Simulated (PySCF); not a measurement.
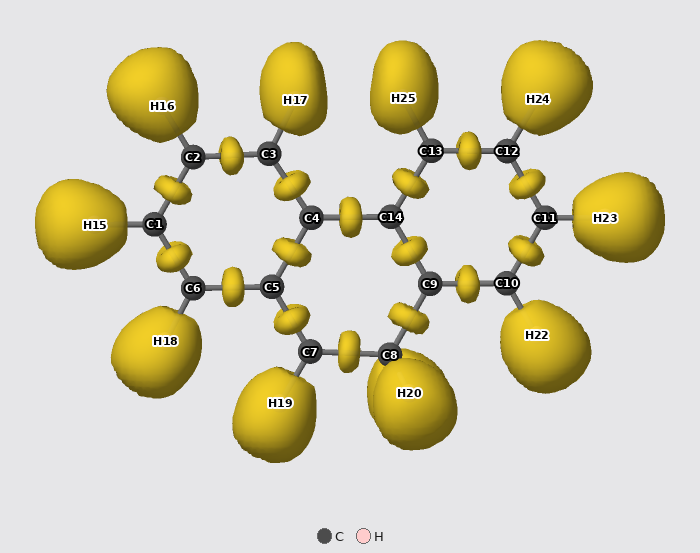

*C$_{14}$H$_{11}$ (SMILES c1ccc2c(c1)[CH+]Cc1ccccc1-2) (charge +1). Isosurface of the electron localisation function at 0.85 (yellow), seen across its widest extent. Core shells and regions of very low density are left out.*

Geometry: PBE0-D3(BJ)/def2-SVP.

Method: PBE0/pcSseg-1, SCF density, gas phase, non-relativistic (PySCF 2.14.0).

Input file:

```
{"job": {"kind": "nmr", "xc": "PBE0", "basis": "pcSseg-1"}, "charge": 1, "multiplicity": 1}
C      3.546293    -0.503229    -0.373524
C      2.783436    -1.695020    -0.344279
C      1.406237    -1.688982    -0.192699
C      0.697671    -0.484194    -0.059882
C      1.476591     0.739433    -0.092847
C      2.902295     0.695889    -0.249519
C      0.842130     1.954686     0.023377
C     -0.598903     2.084967     0.180893
C     -1.390150     0.825974     0.219755
C     -2.776869     0.886253     0.373889
C     -3.529705    -0.278529     0.415889
C     -2.902343    -1.526630     0.303643
C     -1.531572    -1.601357     0.149348
C     -0.742900    -0.430459     0.102785
H      4.629766    -0.550274    -0.493894
H      3.296815    -2.655004    -0.444684
H      0.880635    -2.642595    -0.179168
H      3.454674     1.638347    -0.268085
H      1.439425     2.872422    -0.004199
H     -0.783481     2.698581     1.088737
H     -0.964107     2.761062    -0.621871
H     -3.268954     1.858057     0.462343
H     -4.613548    -0.221563     0.537193
H     -3.496156    -2.441918     0.338181
H     -1.066965    -2.583283     0.064781
```

Command:

```sh
OMP_NUM_THREADS=1 python probes_run.py task.json out
```

Question: Where are the electrons localised?

Answer: At this value the surface marks out 16 regions between bonded C–C atoms (shared pairs) and eleven regions around hydrogen nuclei.

Values along some short contacts:
C–C (1.37 Å): the ELF peaks at about 0.95 between the atoms (localised, covalent bonding). C–H (1.09 Å): the ELF climbs to about 1 towards the hydrogen, as it does in any bond to H; an ordinary covalent bond to hydrogen.

Run time: the PBE0/pcSseg-1 NMR shielding run behind this (25 atoms in its input) needed 95 s of wall time on one thread of Arm Neoverse V2, with a peak memory of 1.7 GiB. The host was shared with other jobs, which can slow a run.
